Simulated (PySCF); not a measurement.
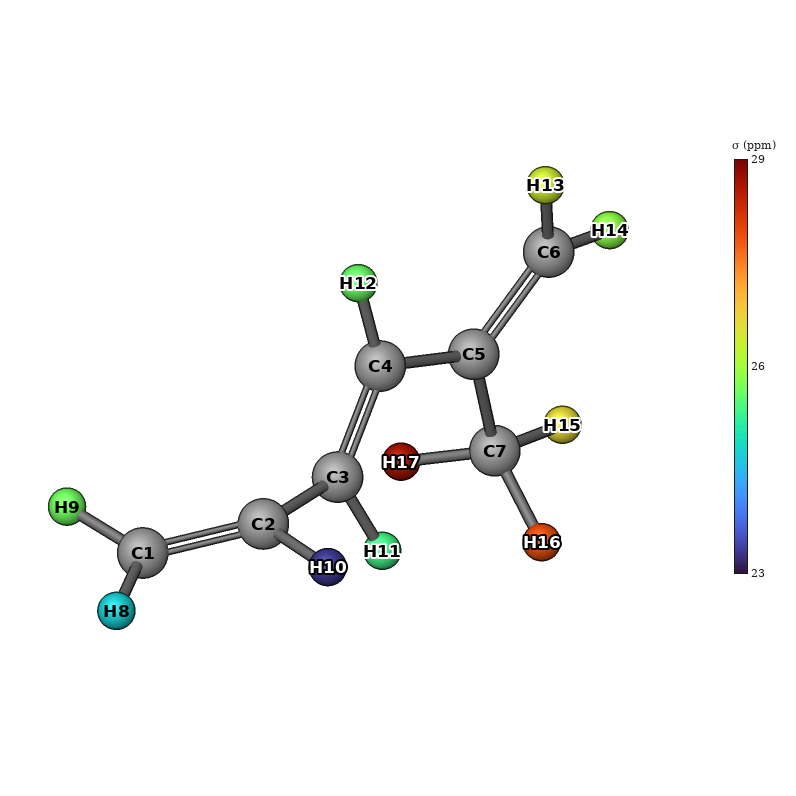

Atoms are coloured by their isotropic NMR shieldings (H only, the others grey). Geometry: a frame of a GFN2-xTB molecular-dynamics simulation, not a minimum. Method: GIAO PBE0/pcSseg-1 NMR shielding, non-relativistic, gas phase (PySCF 2.14.0).

Give the isotropic NMR shieldings of the H atoms atom by atom.

| atom | σ (ppm) |
| --- | --- |
| H8 | 24.72 |
| H9 | 25.67 |
| H10 | 23.33 |
| H11 | 25.39 |
| H12 | 25.61 |
| H13 | 26.38 |
| H14 | 25.85 |
| H15 | 26.65 |
| H16 | 27.88 |
| H17 | 28.65 |

Run time: the PBE0/pcSseg-1 NMR shielding run behind this (17 atoms in its input) needed 48 s on one thread (processor not recorded).
